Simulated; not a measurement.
# Nudged elastic band of CH$_{5}$BS

System: CH$_{5}$BS.
Method: RKS PBE/6-31G.

It belongs to a series of runs on one base structure; here: band between the two ends.

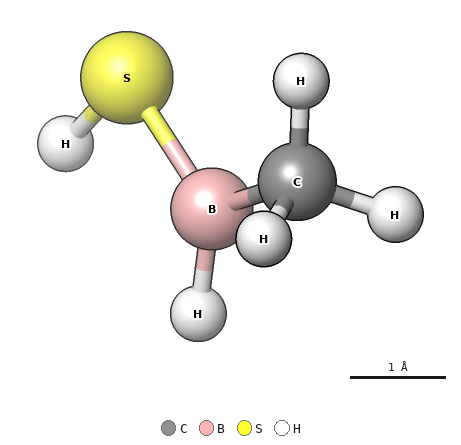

*The structure as given in the input (ball-and-stick view, seen at a tilt).*

## Summary

| quantity | value |
| --- | --- |
| outcome | converged |
| highest image above the start | 0.044 eV |
| highest image above the end | 0.044 eV |
| hardware | 1 thread of Arm Neoverse V2, 24 GiB of memory available, shared host |
| wall time | 37 s |
| peak memory | 0.089 GiB |

## Notes

Whether the highest image is a saddle point, and of what order, was not checked.

## The input
```yaml
crystal:
  periodic: [false, false, false]
  atoms:
    - { symbol: C, position_ang: [-0.63545, 0.86827, -0.272554] }
    - { symbol: B, position_ang: [0.338988, -0.35032, -0.17145] }
    - { symbol: S, position_ang: [0.580342, -1.190465, 1.444235] }
    - { symbol: H, position_ang: [-1.414457, 0.65936, -1.032766] }
    - { symbol: H, position_ang: [-0.084947, 1.752556, -0.651548] }
    - { symbol: H, position_ang: [-1.135344, 1.148288, 0.669488] }
    - { symbol: H, position_ang: [0.951881, -0.774449, -1.1154] }
    - { symbol: H, position_ang: [1.491186, -2.170341, 1.074295] }
basis:
  gaussian: { orbitals: "6-31G" }
hamiltonian:
  xc: pbe
neb:
  order_check: false
  images: 7
  f_tol: 0.05
  max_iterations: 60
  initial_path: idpp
  final_atoms:
    - { symbol: C, position_ang: [-0.58232337, 0.90054085, -0.28910431] }
    - { symbol: B, position_ang: [0.10382318, -0.49153645, -0.09873755] }
    - { symbol: S, position_ang: [1.38967937, -0.7041957, 1.19690136] }
    - { symbol: H, position_ang: [-0.44106016, 1.24555546, -1.33289781] }
    - { symbol: H, position_ang: [-0.23021869, 1.69379, 0.39100813] }
    - { symbol: H, position_ang: [-1.67833759, 0.7926321, -0.16165006] }
    - { symbol: H, position_ang: [-0.17262778, -1.45063579, -0.77065829] }
    - { symbol: H, position_ang: [1.70326403, -2.04325147, 1.00943852] }
```

Launch command:
```bash
dft run input.yaml --threads 1 --pin off --max-ram 2048MiB --backend cpu --events-out ev --progress --plain --runs-dir out
```

## What the program printed
```
Engine: dft, aarch64-unknown-linux-gnu
Functional definition: PBE
  parameter kappa = 0.804
  parameter beta = 0.06672455060314922
  exchange = pbe_x(kappa = kappa, mu = beta*pi^2/3)
  correlation = pbe_c(beta = beta)
591 factors; integrals over basis functions are off by at most 2.0e-4 eV
mean field evaluation 1: about -12616.6539 eV, gradient 4.5e1 eV
mean field evaluation 2: about -12610.8325 eV, gradient 6.1e1 eV
mean field evaluation 4: about -12621.7900 eV, gradient 4.2e0 eV
mean field evaluation 8: about -12621.8454 eV, gradient 8.6e-3 eV
mean field -12621.84542762 eV, -463.8442640710 hartree, gradient 1.4e-5 eV, S^2 0.000000; 0 other end points of the search recorded, 0 dependent functions left out
the calculation of the forces begins
reference -12621.84545323 eV, -463.8442650120 hartree; 16, 16 occupied and 25, 25 virtual orbitals, 591 factors
591 factors; integrals over basis functions are off by at most 2.1e-4 eV
mean field evaluation 16: about -12610.8490 eV, gradient 6.1e1 eV
mean field -12621.84540369 eV, -463.8442631916 hartree, gradient 1.5e-5 eV, S^2 0.000000; 0 other end points of the search recorded, 0 dependent functions left out
[... from here on the field's lines of each further geometry are left out, up to the last ...]
NEB iter   1: max|band force component| = 7.531e-1 eV/Å  barrier→ = 0.1013 eV  barrier← = 0.1013 eV  Δτ_max = 0.0764 Å  (198 SCF iters)
NEB iter   2: max|band force component| = 2.701e-1 eV/Å  barrier→ = 0.0506 eV  barrier← = 0.0506 eV  CI = image 4  Δτ_max = 0.0369 Å  (153 SCF iters)
NEB iter   3: max|band force component| = 1.050e-1 eV/Å  barrier→ = 0.0448 eV  barrier← = 0.0447 eV  CI = image 4  Δτ_max = 0.0146 Å  (153 SCF iters)
the calculation of the forces begins
reference -12621.83982509 eV, -463.8440581817 hartree; 16, 16 occupied and 25, 25 virtual orbitals, 591 factors
591 factors; integrals over basis functions are off by at most 2.2e-4 eV
mean field -12621.80112097 eV, -463.8426358316 hartree, gradient 1.1e-5 eV, S^2 0.000000; 1 other end points of the search recorded, 0 dependent functions left out
the calculation of the forces begins
reference -12621.80114623 eV, -463.8426367600 hartree; 16, 16 occupied and 25, 25 virtual orbitals, 591 factors
NEB iter   4: max|band force component| = 4.584e-2 eV/Å  barrier→ = 0.0443 eV  barrier← = 0.0443 eV  CI = image 4  Δτ_max = 0.0000 Å  (308 SCF iters)
```

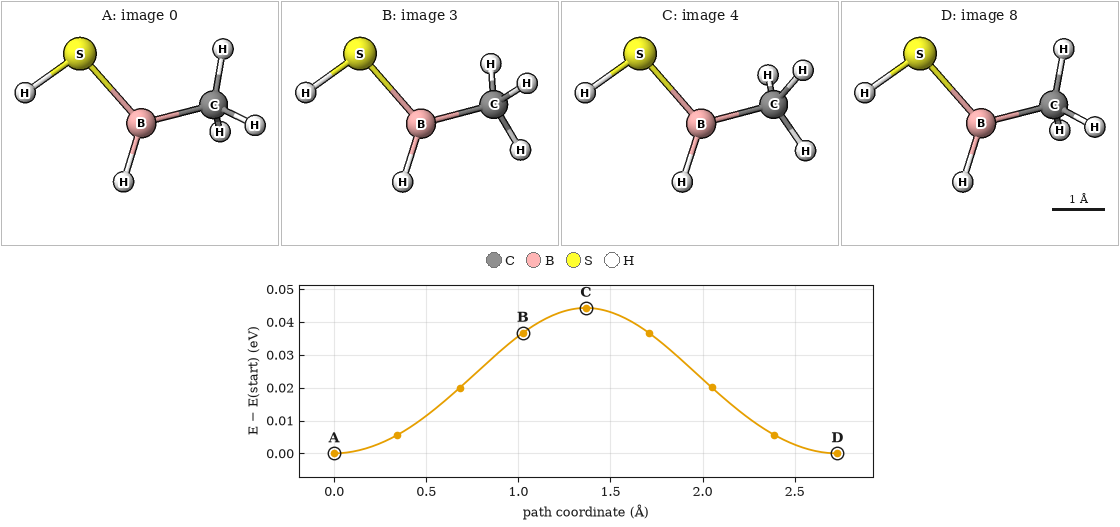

*Images of the last band (counted from 0; ball-and-stick, seen at a tilt) above the energy along the path; the line is a cubic interpolation that uses the forces.*

The highest image is number 4, 0.044 eV above the start and 0.044 eV above the end (the climbing image); start and end have the same energy. The path is 2.73 Å long. The band converged in 4 iterations.

```
Total energy: -12621.80114623 eV, -463.8426367600 hartree
Atom 0 at    -0.759803     0.768129    -0.275728 Å, force     0.014375    -0.002720     0.017496 eV/Å
Atom 1 at     0.234539    -0.442016    -0.180119 Å, force    -0.022590     0.007468    -0.021490 eV/Å
Atom 2 at     1.313882    -0.595777     1.302910 Å, force     0.007851    -0.001372     0.009539 eV/Å
Atom 3 at    -1.350360     0.751949    -1.205608 Å, force    -0.003387     0.001533    -0.003383 eV/Å
Atom 4 at    -0.220720     1.734461    -0.227714 Å, force    -0.000291    -0.000355    -0.005301 eV/Å
Atom 5 at    -1.464355     0.776416     0.578822 Å, force    -0.002780    -0.002832    -0.003604 eV/Å
Atom 6 at     0.342343    -1.292242    -1.023593 Å, force     0.007646    -0.001200     0.008718 eV/Å
Atom 7 at     1.996674    -1.758021     0.975331 Å, force    -0.000823    -0.000522    -0.001977 eV/Å
Dipole moment:    -0.050762    -0.068145    -0.159377 e Å
this run last wrote the band of iteration 4 to [file]
```

## The last band as extended XYZ (Å, eV, eV/Å)
```
8
Properties=species:S:1:pos:R:3:forces:R:3 image=0 energy=-12621.84543
C    -0.6354    0.8683   -0.2726   -0.0028   0.0038  -0.0014
B     0.3390   -0.3503   -0.1714    0.0010  -0.0014   0.0030
S     0.5803   -1.1905    1.4442    0.0004  -0.0010  -0.0006
H    -1.4145    0.6594   -1.0328    0.0004  -0.0005   0.0004
H    -0.0849    1.7526   -0.6515   -0.0001  -0.0004  -0.0002
H    -1.1353    1.1483    0.6695    0.0012  -0.0009  -0.0004
H     0.9519   -0.7744   -1.1154    0.0004   0.0000  -0.0010
H     1.4912   -2.1703    1.0743   -0.0004   0.0004   0.0002
8
Properties=species:S:1:pos:R:3:forces:R:3 image=1 energy=-12621.83986
C    -0.6812    0.8328   -0.2777    0.0053  -0.0216   0.0132
B     0.2969   -0.3849   -0.1843    0.0369   0.0349   0.0066
S     0.7567   -1.0530    1.4654   -0.0234  -0.0051  -0.0072
H    -1.4095    0.6911   -1.0974   -0.0163  -0.0051   0.0086
H    -0.0943    1.7346   -0.5514    0.0005  -0.0040  -0.0149
H    -1.2267    1.0621    0.6530   -0.0010   0.0087  -0.0013
H     0.8019   -0.8930   -1.1504    0.0023  -0.0054   0.0035
H     1.6484   -2.0469    1.0870   -0.0043  -0.0023  -0.0086
8
Properties=species:S:1:pos:R:3:forces:R:3 image=2 energy=-12621.82537
C    -0.7172    0.8030   -0.2815   -0.0022  -0.0226   0.0301
B     0.2658   -0.4131   -0.1885    0.0395   0.0485  -0.0142
S     0.9395   -0.8999    1.4524   -0.0293  -0.0162   0.0053
H    -1.3965    0.7154   -1.1468   -0.0205  -0.0094   0.0113
H    -0.1205    1.7256   -0.4453    0.0030  -0.0120  -0.0261
H    -1.3137    0.9721    0.6320    0.0063   0.0134  -0.0041
H     0.6493   -1.0292   -1.1473    0.0077   0.0016   0.0047
H     1.7855   -1.9309    1.0694   -0.0046  -0.0033  -0.0069
8
Properties=species:S:1:pos:R:3:forces:R:3 image=3 energy=-12621.80871
C    -0.7422    0.7822   -0.2815    0.0018  -0.0173   0.0257
B     0.2477   -0.4306   -0.1862    0.0018   0.0289  -0.0267
S     1.1279   -0.7434    1.3993   -0.0123  -0.0146   0.0157
H    -1.3754    0.7330   -1.1823   -0.0159  -0.0070   0.0061
H    -0.1656    1.7285   -0.3371    0.0050  -0.0050  -0.0220
H    -1.3936    0.8763    0.6068    0.0066   0.0106   0.0001
H     0.4946   -1.1672   -1.1040    0.0153   0.0061   0.0039
H     1.8987   -1.8359    1.0293   -0.0023  -0.0018  -0.0027
8
Properties=species:S:1:pos:R:3:forces:R:3 image=4 energy=-12621.80112
C    -0.7598    0.7681   -0.2757    0.0144  -0.0027   0.0175
B     0.2345   -0.4420   -0.1801   -0.0226   0.0075  -0.0215
S     1.3139   -0.5958    1.3029    0.0079  -0.0014   0.0095
H    -1.3504    0.7519   -1.2056   -0.0034   0.0015  -0.0034
H    -0.2207    1.7345   -0.2277   -0.0003  -0.0004  -0.0053
H    -1.4644    0.7764    0.5788   -0.0028  -0.0028  -0.0036
H     0.3423   -1.2922   -1.0236    0.0076  -0.0012   0.0087
H     1.9967   -1.7580    0.9753   -0.0008  -0.0005  -0.0020
8
Properties=species:S:1:pos:R:3:forces:R:3 image=5 energy=-12621.80866
C    -0.7742    0.7575   -0.2609    0.0308   0.0052   0.0073
B     0.2219   -0.4504   -0.1695   -0.0414  -0.0050   0.0027
S     1.4875   -0.4663    1.1663    0.0213   0.0119  -0.0067
H    -1.3211    0.7748   -1.2176    0.0090   0.0122  -0.0102
H    -0.2786    1.7352   -0.1165   -0.0082  -0.0003   0.0094
H    -1.5299    0.6776    0.5476   -0.0099  -0.0171  -0.0124
H     0.1961   -1.3973   -0.9103   -0.0011  -0.0067   0.0141
H     2.0905   -1.6882    0.9053   -0.0005  -0.0004  -0.0042
8
Properties=species:S:1:pos:R:3:forces:R:3 image=6 energy=-12621.82529
C    -0.7900    0.7468   -0.2347    0.0376   0.0082   0.0057
B     0.2071   -0.4583   -0.1506   -0.0460  -0.0189   0.0437
S     1.6401   -0.3600    0.9985    0.0147   0.0192  -0.0248
H    -1.2850    0.8012   -1.2194    0.0144   0.0172  -0.0114
H    -0.3351    1.7258   -0.0031   -0.0132  -0.0012   0.0080
H    -1.5969    0.5882    0.5121   -0.0073  -0.0203  -0.0197
H     0.0638   -1.4804   -0.7677    0.0023  -0.0030   0.0075
H     2.1882   -1.6205    0.8091   -0.0024  -0.0013  -0.0091
8
Properties=species:S:1:pos:R:3:forces:R:3 image=7 energy=-12621.83980
C    -0.8101    0.7334   -0.1946    0.0259  -0.0062   0.0014
B     0.1884   -0.4685   -0.1141   -0.0203  -0.0106   0.0463
S     1.7645   -0.2764    0.8126   -0.0027   0.0127  -0.0227
H    -1.2349    0.8256   -1.2112    0.0094   0.0145  -0.0082
H    -0.3899    1.7066    0.1097   -0.0077   0.0042   0.0027
H    -1.6720    0.5192    0.4717   -0.0068  -0.0093  -0.0104
H    -0.0412   -1.5427   -0.6038    0.0064  -0.0031   0.0003
H     2.2875   -1.5544    0.6739   -0.0043  -0.0020  -0.0093
8
Properties=species:S:1:pos:R:3:forces:R:3 image=8 energy=-12621.84540
C    -0.8417    0.7076   -0.1388   -0.0062  -0.0032   0.0070
B     0.1753   -0.4778   -0.0641    0.0099  -0.0072  -0.0035
S     1.8606   -0.1914    0.6106   -0.0140  -0.0014  -0.0056
H    -1.1835    0.8394   -1.1849    0.0041   0.0015   0.0023
H    -0.4617    1.6753    0.2284   -0.0015  -0.0013  -0.0029
H    -1.7530    0.4492    0.4372    0.0039   0.0036  -0.0023
H    -0.0943   -1.5908   -0.4330    0.0045   0.0083   0.0047
H     2.3905   -1.4685    0.4888   -0.0007  -0.0002   0.0003
```
